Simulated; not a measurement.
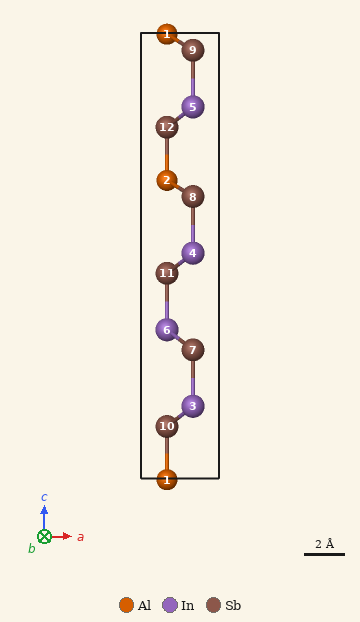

*The input geometry (ball-and-stick view of the cell of the calculation, along the b axis; atoms are numbered from 1 in the order of the input). An atom can appear more than once, as a periodic image.*

Near neighbours in the periodic cell (some may lie outside the picture): Al has 4 Sb at 2.71 to 2.77 Å; In has 4 Sb at 2.83 to 2.88 Å; Sb has 4 In at 2.83 to 2.87 Å; Sb has 3 Al at 2.77 Å and 1 In at 2.88 Å; Sb has 1 Al at 2.71 Å and 3 In at 2.84 Å.

AlIn2Sb3: band-structure calculation

AlIn2Sb3 (12 atoms in the cell), computed with DFT PBE, scalar-relativistic, plane waves, PAW, no spin polarisation.

The structure was made by a generator, so it may or may not be a known phase. Figures and captions count atoms from 1; the log counts them from 0 in places.

Log
```
scf.n_extra_bands = 30 over 74 filled bands (N_el = 148.0): the run solves 104 bands
Engine: dft, x86_64-unknown-linux-gnu
Pseudopotentials: kind: paw
Pseudopotential: Al, paw, valence charge 3, recommended cutoff 420 eV (normal), Al.paw
Pseudopotential: In, paw, valence charge 13, recommended cutoff 420 eV (normal), In.paw
Pseudopotential: Sb, paw, valence charge 15, recommended cutoff 420 eV (normal), Sb.paw
Functional definition: PBE
  parameter kappa = 0.804
  parameter beta = 0.06672455060314922
  exchange = pbe_x(kappa = kappa, mu = beta*pi^2/3)
  correlation = pbe_c(beta = beta)
Crystal: 12 atoms, lattice volume = 411.148 Å³
Basis set: ecut = 420 eV, 8097 PW (Γ), exchange–correlation on 64×64×320 points (8 copies of the dense FFT grid, shifted against one another)
Bands: 104, of which v1, the nominal top of the filled ones, is band 74 counted from 1 (73 counted from 0)
Symmetry: 6 space group operations
Space group: P3m1 (ITA 156), of the structure as read, at distance tolerance 7.4e-5 Å
k-points: 38 of 288 (time reversal used)
Non-local potential: Al, projectors of the file, l = 0: 2, l = 1: 2, l = 2: 1
Non-local potential: In, projectors of the file, l = 0: 2, l = 1: 2, l = 2: 2, l = 3: 2
Non-local potential: Sb, projectors of the file, l = 0: 2, l = 1: 2, l = 2: 2, l = 3: 2
PAW form: soft (Blöchl's): semilocal exchange-correlation on the pseudo side does not see the compensation charge
PAW one-centre angular grid: Al, 110 points (default); XC on 64 Gauss nodes
PAW one-centre angular grid: In, 590 points (default); XC on 64 Gauss nodes
PAW one-centre angular grid: Sb, 590 points (default); XC on 64 Gauss nodes
Initial density: superposition of atomic densities (neutral atoms: chi_scale 0, normalization atom), corrected by the library's trained network
Initial wavefunctions: pseudopotential atomic-orbital guess
Functional: x = pbe(κ = 0.804, μ = 0.2195149727645171), c = pbe(β = 0.06672455060314922)
SCF iter   1: F=—  HF=-62374.729198 eV  |F-HF|=—  |Δ(HF+E_count)|=         —  Δρ=1.66e-3  dr2=4.42e-2  ethr=1.77e-3  ⟨swp⟩=6.7  Hψ=17186  notcnv=0  defer=299
preconditioner: auto → Resta (q_TF=auto, 2.301 Å⁻¹)  ε∞=2.6  [insulator: Δε(μ)=0.280 eV  Ē_g=13.497 eV  σ=0.100 eV  W_gap=0.74  n_scr=94 (ndim 8)  ℏωp=17.2 eV  f_vac=0.086  D(μ)=0.16/eV (n_scr^D=0)  ε∞_Penn≈2.6]
SCF iter   2: F=—  HF=-62374.712190 eV  |F-HF|=—  |Δ(HF+E_count)|=   1.70e-2  Δρ=9.46e-4  dr2=1.34e-2  ethr=2.99e-5  ⟨swp⟩=2.0  Hψ=6126  notcnv=0  defer=324
SCF iter   3: F=—  HF=-62374.711673 eV  |F-HF|=—  |Δ(HF+E_count)|=   5.17e-4  Δρ=4.57e-4  dr2=9.29e-3  ethr=9.06e-6  ⟨swp⟩=2.0  Hψ=3594  notcnv=0  defer=324
SCF iter   4: F=—  HF=-62374.711193 eV  |F-HF|=—  |Δ(HF+E_count)|=   4.81e-4  Δρ=2.25e-4  dr2=1.04e-3  ethr=6.27e-6  ⟨swp⟩=2.0  Hψ=3462  notcnv=0  defer=324
SCF iter   5: F=—  HF=-62374.711301 eV  |F-HF|=—  |Δ(HF+E_count)|=   1.09e-4  Δρ=1.23e-4  dr2=1.05e-4  ethr=7.04e-7  ⟨swp⟩=2.0  Hψ=3515  notcnv=0  defer=324
SCF iter   6: F=—  HF=-62374.711399 eV  |F-HF|=—  |Δ(HF+E_count)|=   9.76e-5  Δρ=5.45e-5  dr2=1.47e-4  ethr=7.12e-8  ⟨swp⟩=2.8  Hψ=5629  notcnv=0  defer=324
SCF iter   7: F=—  HF=-62374.711410 eV  |F-HF|=—  |Δ(HF+E_count)|=   1.10e-5  Δρ=2.78e-5  dr2=1.73e-5  ethr=7.12e-8  ⟨swp⟩=2.0  Hψ=3553  notcnv=0  defer=324
SCF iter   8: F=—  HF=-62374.711570 eV  |F-HF|=—  |Δ(HF+E_count)|=   1.60e-4  Δρ=1.33e-5  dr2=8.27e-7  ethr=1.17e-8  ⟨swp⟩=1.2  Hψ=3960  notcnv=0  defer=332
SCF iter   9: F=—  HF=-62374.711572 eV  |F-HF|=—  |Δ(HF+E_count)|=   1.32e-6  Δρ=4.19e-6  dr2=1.11e-7  ethr=5.59e-10  ⟨swp⟩=2.0  Hψ=5301  notcnv=0  defer=332
SCF iter  10: F=-62374.711572 eV  HF=-62374.711572 eV  |F-HF|=1.66e-8  |Δ(HF+E_count)|=   9.03e-8  Δρ=1.34e-6  dr2=9.92e-9  ethr=6.76e-11  ⟨swp⟩=18.2  Hψ=31467  notcnv=0
SCF 1 converged in 10 iterations: F = -62374.711572 eV  dr2 = 9.92e-9
  greatest PAW one-centre occupation: 0.995 electrons in one spin orbital (limit 2), on the Sb atom at site 6 (counted from 0), in its partial waves of l = 2
```

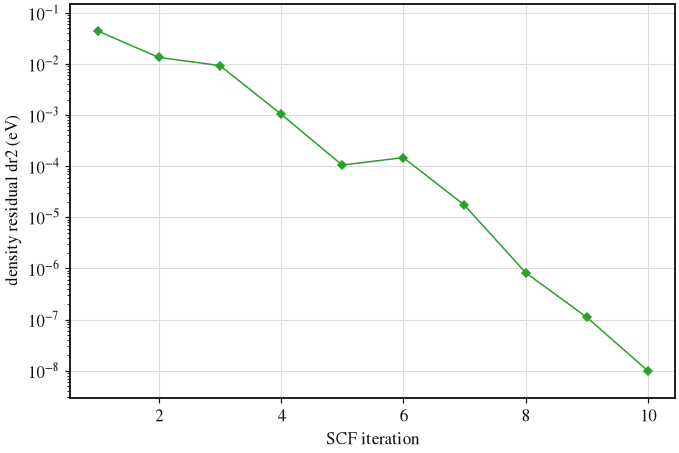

*Convergence of the self-consistent field: density residual dr2 against the SCF iteration.*

The residual falls almost steadily, with no more than small rises.

```
NSCF: frozen V_eff on 93 k-points
NSCF: frozen V_eff on 73 k-points
SCF converged after 10 iterations
Free energy (F): -62374.711572 eV
Harris-Foulkes:  -62374.711572 eV  (|F-HF|=1.66e-8)
Internal energy: -62374.710766 eV  (E = F + TS)
E sigma→0 (E₀):  -62374.711169 eV
Entropy (-TS):   -0.000806 eV (-0.067 meV/atom)
Fermi energy:    6.552211 eV
--- Per-component energies (eV) ---
  E_band       = -1544.171965
  E_kinetic    = 2254.335742
  E_local      = -18185.605059  (includes V_loc(G=0)·N_el)
  E_nonlocal   = 3666.743446
  E_hartree    = 7974.123610
  E_xc         = -1766.075307
  E_vxc        = -1025.872962  (∫ρ·V_xc dr)
  E_paw        = -45014.062485  (= ΣΔE_a)
  E_vpaw       = -4202.018336  (= ΣTr[D̂ρ^β])
  E_aug_tail   = 0.000090  (compensation charges beyond the density's cutoff)
  E_ewald      = -11304.170802
  E_smearing   = -0.000806  (= −TS)
  E_closure    = -0.000000  (closes the sum)
  Σ components = -62374.711572   (vs F -62374.711572, Δ=0.00e0)
--- Forces (eV/Å), atoms counted from 1 ---
  atom   1  Al     0.00000000     0.00000000    -0.00154609
  atom   2  Al    -0.00000000     0.00000000    -0.00194293
  atom   3  In     0.00000000    -0.00000000    -0.00065321
  atom   4  In    -0.00000000    -0.00000000     0.00051872
  atom   5  In     0.00000000    -0.00000000    -0.00054016
  atom   6  In     0.00000000     0.00000000     0.00047355
  atom   7  Sb     0.00000000    -0.00000000     0.00034309
  atom   8  Sb     0.00000000    -0.00000000     0.00107972
  atom   9  Sb     0.00000000    -0.00000000     0.00120377
  atom  10  Sb     0.00000000     0.00000000     0.00096341
  atom  11  Sb     0.00000000     0.00000000    -0.00108258
  atom  12  Sb     0.00000000     0.00000000     0.00117307
  max |Σ_I F_I| component: 9.64e-6 eV/Å
--- Stress (GPa, compression-positive) ---
        0.000740       0.000000       0.000000
        0.000000       0.000740       0.000000
        0.000000       0.000000       0.010035
  P = ⅓ Tr σ = 0.0038 GPa (0.038 kbar)
--- Band table (eV; the first three rows and the last of 38) ---
  k-point 0: bands = ["-22.1166", "-22.1058", "-22.1058", "-22.0955", "-22.0942", "-22.0942", "-22.0846", "-22.0846", "-22.0728", "-22.0728", "-22.0429", "-22.0369", "-22.0369", "-22.0217", "-22.0217", "-22.0178", "-22.0112", "-22.0112", "-22.0002", "-22.0002", "-21.9957", "-21.9957", "-21.9905", "-21.9803", "-21.9803", "-21.9728", "-21.9728", "-21.9638", "-21.9533", "-21.9533", "-8.0835", "-8.0639", "-8.0562", "-8.0562", "-8.0481", "-8.0439", "-8.0439", "-8.0327", "-8.0280", "-8.0280", "-8.0172", "-8.0172", "-7.9907", "-7.9907", "-7.9768", "-7.9768", "-7.9630", "-7.9630", "-7.9497", "-7.9497", "-4.0386", "-3.8241", "-3.7905", "-3.2356", "-3.2079", "-2.8033", "1.0210", "1.8806", "1.9947", "3.8722", "4.0737", "5.2691", "5.2691", "5.3853", "5.3853", "5.7926", "5.7926", "6.1611", "6.1611", "6.1811", "6.2155", "6.2155", "6.3974", "6.5057", "6.5057", "6.8691", "6.9775", "7.2919", "7.6877", "7.7674", "9.1257", "9.1257", "9.3564", "9.3564", "9.5401", "9.7052", "9.7052", "9.8549", "10.0850", "10.2853", "10.2853", "10.3633", "10.3633", "10.7869", "10.7869", "12.1153", "12.1743", "12.4621", "12.6818", "12.7003", "12.7778", "12.7778", "13.3322", "13.3322"]
  k-point 1: bands = ["-22.1166", "-22.1058", "-22.1058", "-22.0955", "-22.0942", "-22.0942", "-22.0846", "-22.0846", "-22.0728", "-22.0728", "-22.0429", "-22.0369", "-22.0369", "-22.0217", "-22.0217", "-22.0178", "-22.0112", "-22.0112", "-22.0002", "-22.0002", "-21.9957", "-21.9957", "-21.9905", "-21.9803", "-21.9803", "-21.9728", "-21.9728", "-21.9638", "-21.9533", "-21.9533", "-8.0835", "-8.0639", "-8.0562", "-8.0562", "-8.0481", "-8.0439", "-8.0439", "-8.0327", "-8.0280", "-8.0280", "-8.0172", "-8.0172", "-7.9907", "-7.9907", "-7.9768", "-7.9768", "-7.9630", "-7.9630", "-7.9497", "-7.9497", "-3.9970", "-3.9604", "-3.5674", "-3.5166", "-2.9495", "-2.9105", "1.2256", "1.3232", "2.7193", "3.0323", "5.0430", "5.2304", "5.2745", "5.2745", "5.3739", "5.3739", "5.8299", "5.8299", "6.0457", "6.0457", "6.3371", "6.3371", "6.4680", "6.4680", "6.7741", "6.9358", "7.3375", "7.3677", "7.3923", "7.6419", "9.1533", "9.1533", "9.2967", "9.2967", "9.4538", "9.5864", "9.7985", "9.7985", "10.0944", "10.0944", "10.5620", "10.5620", "10.7169", "10.7169", "10.7805", "11.3627", "12.3071", "12.3390", "12.8410", "12.8410", "13.0797", "13.1309", "13.1309", "13.1324"]
  k-point 2: bands = ["-22.1165", "-22.1058", "-22.1057", "-22.0954", "-22.0942", "-22.0941", "-22.0846", "-22.0845", "-22.0728", "-22.0727", "-22.0428", "-22.0369", "-22.0368", "-22.0217", "-22.0216", "-22.0177", "-22.0112", "-22.0112", "-22.0002", "-22.0001", "-21.9957", "-21.9956", "-21.9904", "-21.9803", "-21.9803", "-21.9728", "-21.9727", "-21.9638", "-21.9534", "-21.9533", "-8.0860", "-8.0663", "-8.0567", "-8.0548", "-8.0496", "-8.0439", "-8.0424", "-8.0325", "-8.0279", "-8.0266", "-8.0159", "-8.0156", "-7.9915", "-7.9906", "-7.9776", "-7.9767", "-7.9637", "-7.9629", "-7.9504", "-7.9496", "-3.9862", "-3.7734", "-3.7388", "-3.1878", "-3.1635", "-2.7620", "1.0388", "1.8704", "1.9866", "3.7524", "3.9436", "4.7607", "4.9575", "5.1676", "5.2673", "5.2899", "5.4475", "5.6809", "5.7710", "5.8765", "6.0651", "6.1225", "6.1789", "6.4220", "7.2177", "7.3441", "7.4423", "7.7836", "8.0705", "8.1018", "9.0672", "9.2239", "9.2597", "9.4525", "9.5190", "9.7007", "9.8638", "9.8993", "10.1851", "10.2041", "10.3038", "10.4753", "10.5676", "10.7409", "10.9968", "12.0859", "12.2839", "12.3732", "12.5517", "12.6896", "12.7821", "12.9236", "13.2231", "13.4224"]
  k-point 37: bands = ["-22.1151", "-22.1062", "-22.1057", "-22.0941", "-22.0934", "-22.0931", "-22.0850", "-22.0845", "-22.0720", "-22.0717", "-22.0418", "-22.0371", "-22.0367", "-22.0210", "-22.0208", "-22.0167", "-22.0114", "-22.0111", "-21.9995", "-21.9994", "-21.9949", "-21.9947", "-21.9893", "-21.9803", "-21.9801", "-21.9721", "-21.9720", "-21.9627", "-21.9533", "-21.9532", "-8.1111", "-8.1056", "-8.0864", "-8.0778", "-8.0416", "-8.0306", "-8.0264", "-8.0160", "-8.0136", "-8.0115", "-8.0023", "-7.9992", "-7.9942", "-7.9922", "-7.9802", "-7.9785", "-7.9664", "-7.9649", "-7.9528", "-7.9522", "-2.5448", "-2.5185", "-2.3731", "-2.3448", "-2.2935", "-2.2682", "0.8597", "0.9684", "1.0648", "1.1044", "1.2006", "1.3054", "2.9631", "3.0658", "3.4424", "3.6117", "4.1410", "4.1828", "4.2110", "4.2228", "4.3002", "4.3247", "4.9518", "5.1280", "7.8437", "8.1591", "8.6557", "8.7508", "9.2708", "9.4040", "9.4418", "9.7544", "10.2384", "10.5020", "11.0090", "11.0222", "11.0607", "11.1478", "11.5261", "11.6157", "11.7421", "11.9660", "11.9864", "12.2427", "12.3768", "12.5850", "12.6407", "12.6527", "12.7090", "13.1052", "13.3040", "13.4893", "13.5106", "13.6690"]
--- Löwdin populations: 12 sites ---
  site symbol       q [e]
     0     Al      2.9507
     1     Al      2.9506
     2     In     13.0237
     3     In     13.0314
     4     In     13.0293
     5     In     13.0248
     6     Sb     14.9332
     7     Sb     14.9745
     8     Sb     14.9733
     9     Sb     14.9538
    10     Sb     14.9363
    11     Sb     14.9556
  spilling = 0.001775 (of n_electrons = 148.000000)
```

File populations.tsv
```
# site	symbol	l	j	q
# orbitals = lowdin
# n_electrons = 148.000000
# spilling = 0.001775
0	Al	0_3S	-	1.060622
0	Al	1_3P	-	1.890044
1	Al	0_3S	-	1.060401
1	Al	1_3P	-	1.890185
2	In	0_5S	-	1.190916
2	In	1_5P	-	1.846177
2	In	2_4D	-	9.986650
3	In	0_5S	-	1.191208
3	In	1_5P	-	1.853497
3	In	2_4D	-	9.986702
4	In	0_5S	-	1.192075
4	In	1_5P	-	1.850325
4	In	2_4D	-	9.986852
5	In	0_5S	-	1.189781
5	In	1_5P	-	1.848512
5	In	2_4D	-	9.986491
6	Sb	0_5S	-	1.492532
6	Sb	1_5P	-	3.446650
6	Sb	2_4D	-	9.994053
7	Sb	0_5S	-	1.488992
7	Sb	1_5P	-	3.491903
7	Sb	2_4D	-	9.993622
8	Sb	0_5S	-	1.488000
8	Sb	1_5P	-	3.491727
8	Sb	2_4D	-	9.993607
9	Sb	0_5S	-	1.480250
9	Sb	1_5P	-	3.479902
9	Sb	2_4D	-	9.993628
10	Sb	0_5S	-	1.493771
10	Sb	1_5P	-	3.448481
10	Sb	2_4D	-	9.994083
11	Sb	0_5S	-	1.480056
11	Sb	1_5P	-	3.481925
11	Sb	2_4D	-	9.993637
```

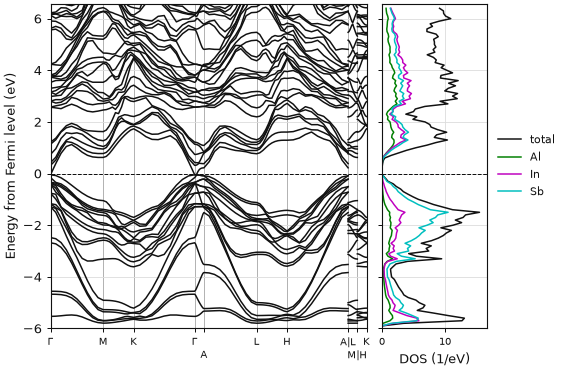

*Band structure along Γ–M–K–Γ–A–L–H–A|L–M|H–K and density of states (projected on Löwdin-orthogonalised atomic shells), with energies from the Fermi level.*

Few states lie at the Fermi level: a semimetal, or a gap closed by the functional.

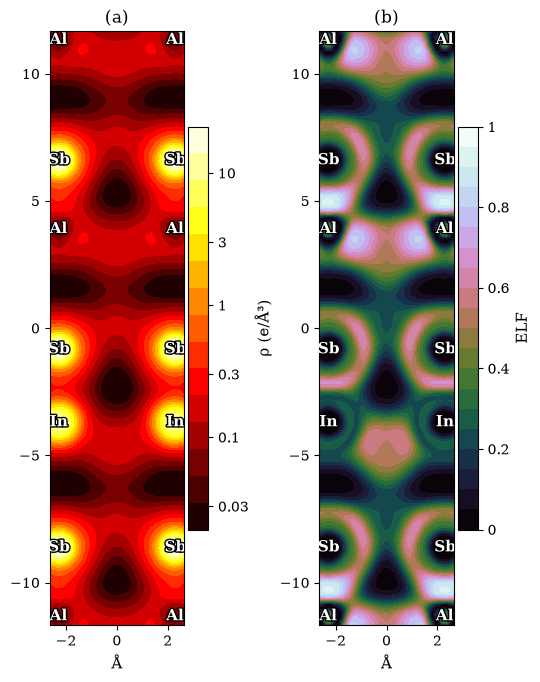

*(a) valence electron density; (b) electron localisation function on the (100) plane of the conventional cell.*

Atoms in the plane: Al, In and Sb. Al–Sb (2.71 Å): the density is about 0.39 e/Å³ at the midpoint; the ELF peaks at about 0.90 between the atoms, which marks a shared electron pair. In–Sb (2.87 Å): ρ at the midpoint is about 0.33 e/Å³; the ELF peaks at about 0.65 between the atoms. Away from the nuclei the density in this plane falls to 0.02 e/Å³ at its lowest. In a PAW calculation such maps are meaningful between the atoms, not at the nuclei.

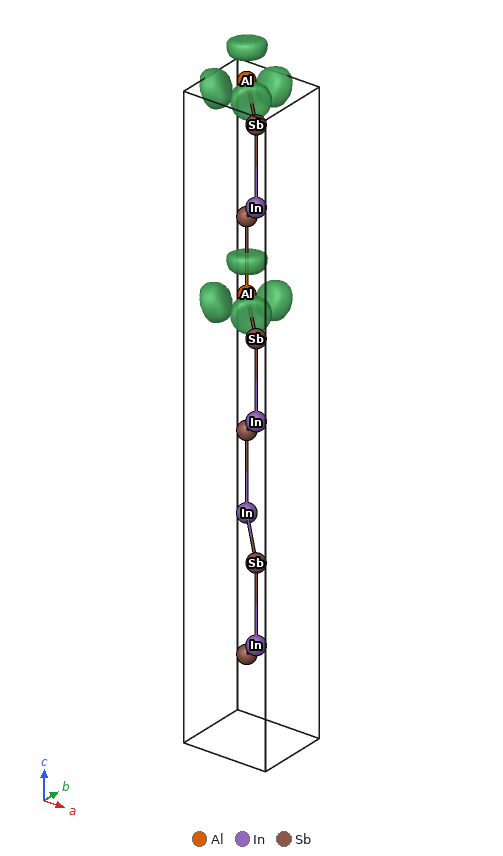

*Isosurface of the electron localisation function at 0.75 (green), seen slightly off an axis. Core shells and regions of very low density are left out. Sticks mark near contacts. The outline is the cell set on symmetry axes.*

The ELF exceeds this value in eight regions between bonded Al–Sb atoms (shared pairs), counted in one cell of 12 atoms. Along the contacts the grid gives the following. Al–Sb (2.71 Å): the ELF peaks at about 0.90 between the atoms (localised, shared-pair bonding). In–Sb (2.83 Å): the ELF peaks at about 0.65 between the atoms.

The run was set up as follows.

The input
```yaml
crystal:
  lattice:
    - [4.5781609835, 0.0, 0.0]
    - [-2.2890804917, 3.9648037143, 0.0]
    - [0.0, 0.0, 22.650918]
  atoms:
    - { symbol: Al, position: [0.3333333333, 0.6666666667, 0.997214] }
    - { symbol: Al, position: [0.3333333333, 0.6666666667, 0.669027] }
    - { symbol: In, position: [0.6666666667, 0.3333333333, 0.162174] }
    - { symbol: In, position: [0.6666666667, 0.3333333333, 0.505718] }
    - { symbol: In, position: [0.6666666667, 0.3333333333, 0.834055] }
    - { symbol: In, position: [0.3333333333, 0.6666666667, 0.333806] }
    - { symbol: Sb, position: [0.6666666667, 0.3333333333, 0.288699] }
    - { symbol: Sb, position: [0.6666666667, 0.3333333333, 0.632848] }
    - { symbol: Sb, position: [0.6666666667, 0.3333333333, 0.961075] }
    - { symbol: Sb, position: [0.3333333333, 0.6666666667, 0.116685] }
    - { symbol: Sb, position: [0.3333333333, 0.6666666667, 0.460435] }
    - { symbol: Sb, position: [0.3333333333, 0.6666666667, 0.788466] }
basis:
  ecutwfc: 420
kpoints:
  mp_grid: { grid: [12, 12, 2] }
  band_path:
    path:
      - [[0.0, 0.0, 0.0], [0.5, 0.0, 0.0], [0.33333333, 0.33333333, 0.0], [0.0, 0.0, 0.0], [0.0, 0.0, 0.5], [0.5, 0.0, 0.5], [0.33333333, 0.33333333, 0.5], [0.0, 0.0, 0.5]]
      - [[0.5, 0.0, 0.5], [0.5, 0.0, 0.0]]
      - [[0.33333333, 0.33333333, 0.5], [0.33333333, 0.33333333, 0.0]]
    npoints: 10
hamiltonian:
  xc: pbe
scf:
  occupations: { method: gaussian, width: 0.1 }
  n_extra_bands: 30
output:
  forces: true
  stress: true
  eigenvalues: true
  populations: true
  dos: { projected: true, de: 0.02, nscf_kmesh: { grid: [15, 15, 3] } }
  bader: false
  write_density: true
  write_potential: true
  elf: true
  volumetric_format: npy
```

Launched with:
```bash
dft run input.yaml --threads 4 --pin off --max-ram 8192MiB --backend cpu --events-out ev --progress --plain --runs-dir out
```

Results in brief

- outcome: converged
- space group (tolerance 0.01 Å): P3m1 (156)
- electrons treated: 148
- free energy: −62374.7116 eV
- Fermi energy: 6.552 eV
- gap on the k-point mesh: none (metallic)
- pressure: 0.00 GPa
- largest force (length of the vector): 0.002 eV/Å
- hardware: 4 threads of Intel Xeon @ 2.50GHz (Skylake/Cascade Lake), 128 GiB of memory available, shared host
- wall time: 3 min (CPU time 12 min)
- peak memory: 3.1 GiB
